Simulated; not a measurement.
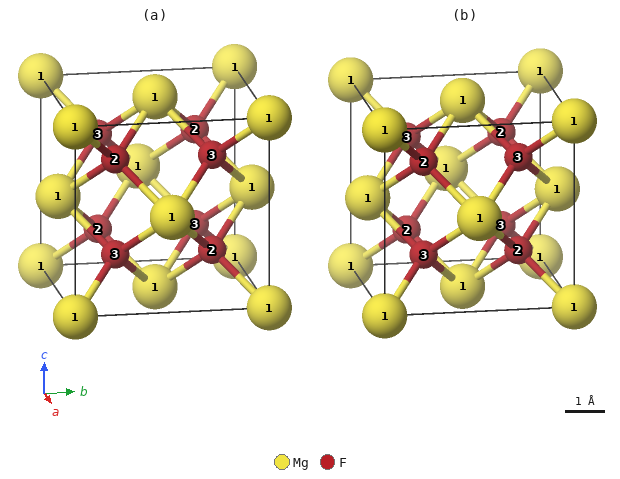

The structure of a crystal of MgF2 (a generated structure, set up in Fm-3m) before (left) and after (right) a relaxation, at one scale.

The picture is a ball-and-stick view of the conventional cell (4 times the calculation's cell), seen slightly off an axis. Lengths and directions refer to the drawn axes.

Case: cell and atoms relaxed from a first guess.

The calculation used DFT, PBE, PAW with the program's default frozen-core files, scalar-relativistic. Set-up: plane-wave cutoff 420 eV; k-point mesh 14 × 14 × 14; occupations fermi dirac; smearing width 0.05 eV; no spin polarisation; cell and atoms relaxed; force threshold 0.005 eV/Å; at most 80 steps.

> What changed between the two?

Over 4 accepted moves (6 points after the start) the energy falls by 14.1 meV per atom. All forces vanish by symmetry, so only the cell relaxes. Pressure: −6.00 GPa at the start and −0.02 GPa at the end. The SCF was repeated twice at an unchanged geometry on a basis and grid sized afresh for the cell, which shifted the energy by 2.0 meV per atom at most. The atoms keep their places relative to the cell (all moves are under 0.005 Å). The drawn cell changes as follows: a = b = c 5.111 → 4.999 Å (−2.2 %); the volume changes by −6.4 %. Some distances before and after: Mg1–F2 2.213 → 2.165 Å. The space group stays Fm-3m (No. 225).

Cost: the run behind this (3 atoms in its input) took 12 s of wall time on one thread (processor not recorded). The program was a development build.
